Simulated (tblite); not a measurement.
**Run report: C4H9NOSi2 (charge +1), geometry relaxation (part 2 of 4)**

C4H9NOSi2, charge +1, multiplicity 2, SMILES O=C[C+]=[C][SiH2]NC[SiH3]; GFN2-xTB geometry optimisation, gas phase (tblite 0.8.0). It belongs to a series of runs on one base structure; here: electron removed.

Geometry of the input (Å):
```
O  5.2308  0.2700  1.2556
C  4.5510  0.9081  0.3809
C  3.1524  0.7714  0.3483
C  1.8469  0.9144  0.3903
Si 0.8099  -0.4973  -0.1288
N  -0.8442  0.0517  -0.2217
C  -1.8855  -0.8123  0.0951
Si -3.4816  0.1666  -0.1132
H  5.0829  1.5367  -0.3103
H  0.8523  -1.6411  0.8182
H  1.1978  -1.0241  -1.4537
H  -1.0459  0.8908  -0.7712
H  -1.9968  -1.6736  -0.6051
H  -1.8428  -1.2425  1.0998
H  -3.1065  1.5714  -0.4222
H  -4.2805  -0.3710  -1.2245
H  -4.2473  0.1927  1.1514
```

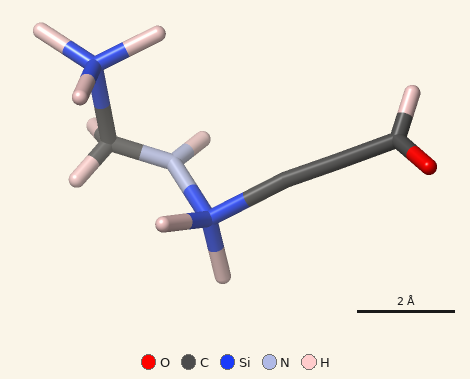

Fig. 1: The geometry at step 88 of the log (stick view, seen at a tilt).

Trajectory as extended XYZ, continued:
```
17
Properties=species:S:1:pos:R:3:forces:R:3 step=44 energy=-627.23427
O     5.4319    0.9631    1.4005   -0.1670  -0.1330  -0.0590
C     4.5772    1.2832    0.6329   -0.1920   0.1610   0.0180
C     3.3091    0.6479    0.3964    0.1370  -0.1010   0.0320
C     2.2496    0.1330    0.1164   -0.0680   0.0430  -0.0180
Si    0.7946   -0.9874   -0.1564   -0.0680   0.0470   0.0060
N    -0.7648   -0.2763   -0.6676    0.2080   0.0880   0.1080
C    -1.9822   -0.8015   -0.2410    0.1630  -0.0300  -0.2310
Si   -3.4937    0.5159    0.1664    0.1030  -0.1200  -0.1320
H     4.6612    2.1756   -0.0172    0.1320   0.1220  -0.0790
H     0.4168   -1.4794    1.1749    0.0970  -0.0980  -0.2000
H     1.1709   -1.8262   -1.3176   -0.1020   0.1050   0.2730
H    -0.8296    0.3169   -1.4862    0.0780  -0.1050   0.0100
H    -2.4553   -1.3684   -1.0524   -0.0750   0.0160   0.2190
H    -1.7862   -1.4152    0.6383   -0.3430  -0.0570  -0.1470
H    -2.9709    1.8570   -0.0514    0.1130   0.0090  -0.0150
H    -4.5331    0.1239   -0.7788   -0.0040   0.0540  -0.0440
H    -3.8025    0.1499    1.5318   -0.0110  -0.0010   0.2590
17
Properties=species:S:1:pos:R:3:forces:R:3 step=50 energy=-627.33255
O     5.2619    1.0492    1.3957    0.1000   0.1500  -0.0600
C     4.4072    1.4045    0.6413   -0.0920  -0.0260   0.0830
C     3.1887    0.6855    0.4108   -0.4190  -0.0820  -0.3310
C     2.1629    0.1081    0.1148    0.2800   0.1680  -0.0160
Si    0.7833   -1.0918   -0.1472    0.0190   0.1290   0.1240
N    -0.7073   -0.3576   -0.7906   -0.1280  -0.1550   0.0230
C    -1.9391   -0.8351   -0.3851   -0.2770   0.1310   0.0880
Si   -3.3094    0.5987    0.2554    0.1900  -0.0960   0.0600
H     4.4599    2.3303    0.0241    0.1010  -0.1050   0.1260
H     0.3563   -1.5169    1.1740   -0.0590  -0.0990   0.1590
H     1.1303   -2.1396   -1.0964    0.0850  -0.0080  -0.1290
H    -0.7440    0.1713   -1.6547    0.1770  -0.0370   0.1180
H    -2.5407   -1.2743   -1.1740    0.0060   0.0270  -0.2530
H    -1.8323   -1.5402    0.4328   -0.0490   0.0410   0.0420
H    -2.6986    1.9061    0.0477    0.1140  -0.0630  -0.0030
H    -4.4665    0.3555   -0.5844   -0.1130  -0.0110  -0.1650
H    -3.5195    0.1584    1.6248    0.0660   0.0360   0.1350
17
Properties=species:S:1:pos:R:3:forces:R:3 step=57 energy=-627.44832
O     5.0648    1.1539    1.3726    0.0230  -0.2250   0.2340
C     4.1916    1.5163    0.6471   -0.0090   0.2380  -0.3030
C     2.9925    0.7836    0.3439   -0.1020  -0.2350  -0.0870
C     2.0371    0.1023    0.0326    0.1710   0.0920   0.1560
Si    0.7357   -1.2126   -0.0897    0.2220  -0.1920   0.0970
N    -0.6886   -0.5241   -0.8731    0.0210  -0.0770   0.0750
C    -1.9845   -0.8626   -0.5362   -0.0680   0.0150  -0.0500
Si   -3.0933    0.6328    0.3532    0.0590   0.0790   0.0880
H     4.2735    2.4757    0.0956   -0.1790   0.0220  -0.0450
H     0.2793   -1.5925    1.2409   -0.0420   0.0620   0.0950
H     1.1377   -2.3774   -0.8927    0.0380   0.2250  -0.0380
H    -0.5522    0.0095   -1.7221   -0.2190   0.0240   0.0330
H    -2.6094   -1.1247   -1.3909    0.0870   0.0550   0.0300
H    -1.9793   -1.6429    0.2220   -0.0830  -0.0220  -0.1430
H    -2.3211    1.8535    0.1443    0.0740  -0.0250  -0.0260
H    -4.3346    0.6122   -0.4147    0.0070  -0.0560   0.0590
H    -3.1563    0.2090    1.7562    0.0000   0.0190  -0.1770
17
Properties=species:S:1:pos:R:3:forces:R:3 step=63 energy=-627.51825
O     4.8917    1.1638    1.3652    0.0660   0.0650   0.0120
C     4.0654    1.5764    0.6068   -0.0370   0.0480  -0.0410
C     2.8888    0.8222    0.2698    0.1150   0.0480  -0.0070
C     1.9496    0.0983    0.0316   -0.0430  -0.1430   0.0960
Si    0.7325   -1.2948   -0.0041   -0.2080  -0.0050  -0.0420
N    -0.6747   -0.6451   -0.8709   -0.1110   0.1050  -0.0370
C    -2.0091   -0.8811   -0.6124    0.0680  -0.1070   0.0700
Si   -2.9386    0.6683    0.3818    0.0080  -0.0030   0.0710
H     4.1398    2.5621    0.1056   -0.0300  -0.0640   0.0130
H     0.2319   -1.6213    1.3304    0.0320   0.0340  -0.0540
H     1.1902   -2.4091   -0.8326    0.0620   0.0410   0.0080
H    -0.5226   -0.0602   -1.6830    0.0940  -0.0210   0.0190
H    -2.6024   -1.0123   -1.5184    0.0280   0.0710   0.1120
H    -2.1184   -1.7140    0.0753   -0.0980  -0.0610  -0.0680
H    -2.0466    1.8052    0.1652   -0.0190  -0.0140  -0.0630
H    -4.2286    0.7166   -0.3046    0.0710   0.0090   0.0660
H    -2.9558    0.2370    1.7832    0.0030  -0.0020  -0.1570
17
Properties=species:S:1:pos:R:3:forces:R:3 step=69 energy=-627.54052
O     4.8589    1.2204    1.3678   -0.0560   0.0790  -0.1050
C     4.0247    1.5972    0.5972   -0.0020  -0.0700   0.0640
C     2.8796    0.8035    0.2380    0.0930  -0.0270   0.1430
C     1.9512    0.0460    0.0712   -0.0510  -0.0300  -0.0230
Si    0.7042   -1.3237    0.0073    0.0250   0.0450   0.1360
N    -0.6818   -0.6760   -0.8796   -0.0130  -0.0100  -0.0120
C    -2.0214   -0.8932   -0.6330   -0.0240   0.0550  -0.0150
Si   -2.8784    0.6821    0.3933   -0.0420  -0.0500  -0.0130
H     4.0528    2.5885    0.1121    0.0140   0.0440  -0.0490
H     0.2045   -1.6079    1.3506   -0.0130  -0.0230  -0.0640
H     1.2264   -2.4179   -0.8008    0.0100  -0.0590  -0.0410
H    -0.4947   -0.0982   -1.6891   -0.0190   0.0050   0.0190
H    -2.6132   -0.9462   -1.5433   -0.0250   0.0260  -0.0090
H    -2.1825   -1.7639   -0.0030    0.0140   0.0630  -0.0010
H    -1.9661    1.7975    0.1575   -0.0090  -0.0120  -0.0680
H    -4.1936    0.7697   -0.2372    0.0680   0.0100   0.0220
H    -2.8776    0.2339    1.7802    0.0310  -0.0460   0.0170
17
Properties=species:S:1:pos:R:3:forces:R:3 step=76 energy=-627.55915
O     4.8192    1.3310    1.3411   -0.0100   0.1160  -0.0820
C     3.9367    1.6442    0.5966    0.0370  -0.1040   0.1230
C     2.8235    0.7797    0.3075   -0.0390   0.0360  -0.0660
C     1.9184   -0.0001    0.1122   -0.0200   0.0010   0.0290
Si    0.6809   -1.3821    0.0304    0.0340   0.0160  -0.0820
N    -0.6825   -0.7481   -0.9154    0.0670   0.0280   0.0330
C    -2.0370   -0.8825   -0.6890    0.0790   0.0040   0.0210
Si   -2.7656    0.6871    0.4321   -0.0610   0.0060  -0.1150
H     3.9004    2.6249    0.0814   -0.0340  -0.0840  -0.0080
H     0.1312   -1.6193    1.3557   -0.0500  -0.0820   0.0670
H     1.2396   -2.4915   -0.7435   -0.0620   0.0500   0.0360
H    -0.4471   -0.1474   -1.6927   -0.0270   0.0340  -0.0820
H    -2.6352   -0.8331   -1.5966    0.0690  -0.0050   0.0050
H    -2.2508   -1.7791   -0.1150   -0.0590   0.0480   0.0330
H    -1.8334    1.7651    0.1072    0.0040  -0.0180   0.0350
H    -4.1032    0.8743   -0.1223    0.0210  -0.0380   0.0360
H    -2.7020    0.1890    1.7995    0.0530  -0.0060   0.0180
17
Properties=species:S:1:pos:R:3:forces:R:3 step=82 energy=-627.57240
O     4.8167    1.4221    1.3201    0.0010  -0.0140   0.0190
C     3.8913    1.6572    0.6040   -0.0190   0.0370  -0.0530
C     2.7999    0.7559    0.3523   -0.0390  -0.0280  -0.0030
C     1.8899   -0.0180    0.1550    0.0360  -0.0090   0.0210
Si    0.6636   -1.4072    0.0395   -0.0170   0.0120   0.0020
N    -0.6696   -0.7578   -0.9387   -0.0350   0.0180   0.0120
C    -2.0276   -0.8688   -0.7129    0.0140   0.0230  -0.0190
Si   -2.7120    0.6888    0.4379    0.0360   0.0260  -0.0360
H     3.7902    2.6149    0.0527   -0.0210  -0.0290  -0.0010
H     0.0808   -1.6648    1.3530   -0.0230  -0.0260  -0.0250
H     1.2314   -2.5323   -0.7000   -0.0380   0.0520  -0.0140
H    -0.4441   -0.1548   -1.7212    0.0680  -0.0660   0.0590
H    -2.6143   -0.7829   -1.6237    0.0040  -0.0190  -0.0150
H    -2.2860   -1.7641   -0.1543    0.0550   0.0320  -0.0040
H    -1.7697    1.7487    0.0844   -0.0050   0.0160   0.0460
H    -4.0644    0.9141   -0.0505   -0.0470  -0.0480   0.0040
H    -2.5832    0.1611    1.7914    0.0290   0.0240   0.0050
17
Properties=species:S:1:pos:R:3:forces:R:3 step=88 energy=-627.58291
O     4.8063    1.4865    1.3026   -0.0820   0.0000  -0.0530
C     3.8592    1.6666    0.5976    0.0210  -0.0140   0.0250
C     2.7919    0.7276    0.3825   -0.0280  -0.0020   0.0030
C     1.8820   -0.0500    0.2005    0.0410  -0.0010   0.0280
Si    0.6444   -1.4247    0.0626    0.0050  -0.0290   0.0250
N    -0.6579   -0.7549   -0.9349   -0.0100  -0.0020  -0.0290
C    -2.0197   -0.8452   -0.7373   -0.0200  -0.0100  -0.0040
Si   -2.6823    0.7035    0.4303    0.0110  -0.0070   0.0510
H     3.7046    2.6036    0.0248    0.0200   0.0070  -0.0030
H     0.0191   -1.7079    1.3489    0.0030  -0.0200   0.0070
H     1.2048   -2.5300   -0.7068    0.0110  -0.0150  -0.0110
H    -0.3915   -0.1860   -1.7266    0.0090   0.0310  -0.0260
H    -2.5977   -0.7634   -1.6553    0.0530   0.0090   0.0230
H    -2.2858   -1.7339   -0.1731   -0.0170  -0.0010  -0.0100
H    -1.7319    1.7619    0.0971   -0.0570   0.0400  -0.0190
H    -4.0634    0.8948    0.0018    0.0480  -0.0180   0.0000
H    -2.4891    0.1638    1.7742   -0.0080   0.0300  -0.0060
17
Properties=species:S:1:pos:R:3:forces:R:3 step=94 energy=-627.58898
O     4.7595    1.5445    1.2690    0.0570  -0.0290   0.0670
C     3.7919    1.6818    0.5863   -0.0300   0.0380  -0.0440
C     2.7390    0.7184    0.4253   -0.0350  -0.0150  -0.0200
C     1.8520   -0.0896    0.2688    0.0280   0.0220   0.0000
Si    0.6233   -1.4652    0.0877   -0.0260  -0.0180  -0.0310
N    -0.6398   -0.7726   -0.9497    0.0570  -0.0150   0.0510
C    -2.0047   -0.8264   -0.7627    0.0410   0.0380   0.0050
Si   -2.6083    0.7147    0.4470   -0.0240  -0.0130  -0.0110
H     3.6101    2.5943   -0.0174   -0.0100   0.0150  -0.0120
H    -0.0379   -1.7662    1.3518    0.0030  -0.0190  -0.0060
H     1.1940   -2.5505   -0.6986    0.0390  -0.0560  -0.0050
H    -0.3450   -0.2007   -1.7308   -0.0180  -0.0100   0.0230
H    -2.5647   -0.7077   -1.6844   -0.0420   0.0420  -0.0300
H    -2.3047   -1.7203   -0.2251   -0.0120  -0.0040   0.0200
H    -1.7011    1.7972    0.0749   -0.0200   0.0080  -0.0050
H    -4.0024    0.8911    0.0676   -0.0320  -0.0080  -0.0090
H    -2.3682    0.1691    1.7793    0.0230   0.0240   0.0070
17
Properties=species:S:1:pos:R:3:forces:R:3 step=101 energy=-627.59536
O     4.7379    1.5346    1.2724   -0.0450   0.0440  -0.0440
C     3.7803    1.6854    0.5747    0.0450  -0.0290   0.0600
C     2.7258    0.7211    0.4145   -0.0580  -0.0330  -0.0290
C     1.8569   -0.1119    0.2853    0.0370   0.0240  -0.0300
Si    0.6341   -1.4953    0.0873    0.0010   0.0070   0.0320
N    -0.6224   -0.7637   -0.9297   -0.0210  -0.0280  -0.0220
C    -1.9909   -0.8025   -0.7554    0.0620  -0.0380  -0.0250
Si   -2.6194    0.7232    0.4477   -0.0180   0.0550   0.0170
H     3.6151    2.5997   -0.0331   -0.0020  -0.0480   0.0230
H    -0.0393   -1.8221    1.3411    0.0330   0.0020  -0.0370
H     1.2088   -2.5796   -0.7041    0.0030   0.0180   0.0110
H    -0.3236   -0.2077   -1.7209    0.0160   0.0070   0.0500
H    -2.5388   -0.6689   -1.6851   -0.0100  -0.0070   0.0330
H    -2.3050   -1.6969   -0.2226   -0.0090   0.0340  -0.0310
H    -1.7659    1.8463    0.0687   -0.0090  -0.0100  -0.0270
H    -4.0190    0.8356    0.0606   -0.0290  -0.0050   0.0250
H    -2.3417    0.2145    1.7875    0.0050   0.0060  -0.0060
17
Properties=species:S:1:pos:R:3:forces:R:3 step=107 energy=-627.59915
O     4.7132    1.5736    1.2625    0.0210  -0.0010   0.0400
C     3.7472    1.6874    0.5721   -0.0140   0.0060  -0.0330
C     2.7086    0.7045    0.4275    0.0540   0.0190   0.0130
C     1.8576   -0.1455    0.3025   -0.0950  -0.0590  -0.0230
Si    0.6332   -1.5279    0.0973    0.0440   0.0140  -0.0180
N    -0.6078   -0.7793   -0.9264   -0.0070   0.0180  -0.0120
C    -1.9754   -0.7833   -0.7641   -0.0370   0.0200   0.0300
Si   -2.6089    0.7409    0.4548    0.0210  -0.0050  -0.0720
H     3.5587    2.5841   -0.0535   -0.0070  -0.0010   0.0070
H    -0.0583   -1.8700    1.3336    0.0210  -0.0020   0.0100
H     1.2295   -2.5974   -0.6978   -0.0170   0.0060   0.0070
H    -0.2892   -0.2086   -1.6984    0.0250   0.0100   0.0130
H    -2.5175   -0.6142   -1.6902    0.0070  -0.0190  -0.0230
H    -2.3235   -1.6727   -0.2479    0.0030  -0.0250  -0.0010
H    -1.7838    1.8700    0.0360   -0.0130   0.0160  -0.0240
H    -4.0209    0.8101    0.1002   -0.0010   0.0030   0.0440
H    -2.2696    0.2403    1.7809   -0.0040   0.0000   0.0430
17
Properties=species:S:1:pos:R:3:forces:R:3 step=113 energy=-627.60244
O     4.6960    1.5875    1.2724    0.0090  -0.0090   0.0210
C     3.7356    1.6807    0.5713   -0.0320  -0.0060  -0.0070
C     2.7077    0.6854    0.4267    0.0100   0.0100   0.0050
C     1.8487   -0.1574    0.3009    0.0550   0.0350   0.0000
Si    0.6378   -1.5471    0.0936   -0.0250  -0.0010   0.0110
N    -0.5996   -0.7808   -0.9214    0.0140   0.0290   0.0340
C    -1.9685   -0.7720   -0.7632   -0.0130  -0.0120  -0.0450
Si   -2.6064    0.7520    0.4440   -0.0120  -0.0130   0.0480
H     3.5391    2.5706   -0.0620   -0.0010  -0.0100   0.0010
H    -0.0441   -1.9017    1.3303   -0.0010  -0.0040   0.0240
H     1.2392   -2.6096   -0.7026   -0.0080  -0.0200  -0.0290
H    -0.2641   -0.1892   -1.6705   -0.0260   0.0020  -0.0140
H    -2.5006   -0.6032   -1.6961   -0.0070   0.0040  -0.0050
H    -2.3246   -1.6629   -0.2548    0.0110  -0.0200   0.0100
H    -1.8244    1.9010   -0.0029   -0.0060  -0.0080  -0.0270
H    -4.0329    0.7841    0.1461    0.0090   0.0030   0.0000
H    -2.2460    0.2746    1.7772    0.0220   0.0210  -0.0260
17
Properties=species:S:1:pos:R:3:forces:R:3 step=120 energy=-627.60577
O     4.6987    1.5986    1.2967    0.0160  -0.0100   0.0080
C     3.7501    1.6672    0.5768   -0.0220   0.0190   0.0310
C     2.7331    0.6639    0.4314    0.0350   0.0130   0.0050
C     1.8755   -0.1780    0.2983   -0.0230  -0.0190   0.0100
Si    0.6458   -1.5500    0.0918   -0.0340  -0.0280  -0.0090
N    -0.5963   -0.7465   -0.8911    0.0180  -0.0540  -0.0150
C    -1.9677   -0.7669   -0.7589    0.0050   0.0310   0.0390
Si   -2.6315    0.7592    0.4364   -0.0100  -0.0180   0.0230
H     3.5477    2.5436   -0.0715    0.0290   0.0310  -0.0210
H    -0.0157   -1.9338    1.3330    0.0060   0.0210  -0.0170
H     1.2261   -2.6010   -0.7401   -0.0300   0.0070  -0.0010
H    -0.2612   -0.1599   -1.6439   -0.0160   0.0310  -0.0050
H    -2.4921   -0.6040   -1.6970    0.0010  -0.0140  -0.0020
H    -2.3150   -1.6594   -0.2477    0.0000  -0.0200  -0.0080
H    -1.9122    1.9226   -0.0752    0.0070  -0.0160   0.0070
H    -4.0651    0.7398    0.1811   -0.0220  -0.0080  -0.0120
H    -2.2272    0.3168    1.7689    0.0410   0.0350  -0.0320
17
Properties=species:S:1:pos:R:3:forces:R:3 step=126 energy=-627.60977
O     4.7126    1.5816    1.3337   -0.0010   0.0120   0.0080
C     3.7805    1.6532    0.5924    0.0180  -0.0040  -0.0050
C     2.7625    0.6527    0.4326   -0.0410  -0.0060  -0.0170
C     1.8996   -0.1826    0.2859    0.0270   0.0110   0.0070
Si    0.6563   -1.5432    0.0747    0.0240   0.0130  -0.0030
N    -0.5965   -0.7196   -0.8732   -0.0450   0.0070  -0.0180
C    -1.9677   -0.7711   -0.7372   -0.0070  -0.0320  -0.0180
Si   -2.6810    0.7572    0.4254    0.0260   0.0090  -0.0560
H     3.6051    2.5248   -0.0729    0.0150  -0.0100   0.0190
H     0.0286   -1.9310    1.3308   -0.0170   0.0000  -0.0080
H     1.1924   -2.5878   -0.7943   -0.0030   0.0030   0.0160
H    -0.2790   -0.1055   -1.6128   -0.0110  -0.0040   0.0240
H    -2.4901   -0.6356   -1.6825   -0.0190  -0.0100   0.0450
H    -2.2897   -1.6709   -0.2185    0.0090   0.0360  -0.0350
H    -2.0059    1.9266   -0.1347   -0.0120  -0.0160   0.0120
H    -4.1175    0.6881    0.1849    0.0260  -0.0230   0.0160
H    -2.2170    0.3753    1.7548    0.0120   0.0140   0.0120
17
Properties=species:S:1:pos:R:3:forces:R:3 step=132 energy=-627.61230
O     4.6989    1.5811    1.3682   -0.0070  -0.0100   0.0150
C     3.7871    1.6460    0.6013    0.0160   0.0150  -0.0110
C     2.7667    0.6493    0.4299    0.0150   0.0110   0.0080
C     1.9101   -0.1922    0.2848   -0.0220  -0.0130  -0.0160
Si    0.6601   -1.5461    0.0690   -0.0120   0.0170  -0.0010
N    -0.6011   -0.7084   -0.8590    0.0130   0.0020  -0.0010
C    -1.9717   -0.7764   -0.7340    0.0000   0.0140   0.0150
Si   -2.6860    0.7582    0.4105   -0.0150  -0.0010   0.0280
H     3.6371    2.5101   -0.0794    0.0000  -0.0130   0.0060
H     0.0538   -1.9549    1.3294   -0.0270   0.0140  -0.0140
H     1.1677   -2.5861   -0.8210    0.0230  -0.0030   0.0040
H    -0.2855   -0.0615   -1.5697    0.0010   0.0030  -0.0220
H    -2.4964   -0.6392   -1.6764   -0.0050  -0.0070  -0.0240
H    -2.2865   -1.6817   -0.2261   -0.0150  -0.0180   0.0270
H    -2.0720    1.9304   -0.2056    0.0090   0.0150  -0.0140
H    -4.1274    0.6373    0.2305    0.0170  -0.0230   0.0090
H    -2.1620    0.4458    1.7367    0.0100  -0.0030  -0.0100
```

Run time: the GFN2-xTB geometry optimisation behind this (17 atoms in its input) took 2.2 s of wall time on one thread of Arm Neoverse V2, with a peak memory of 0.18 GiB. The host was shared with other jobs, which can slow a run.
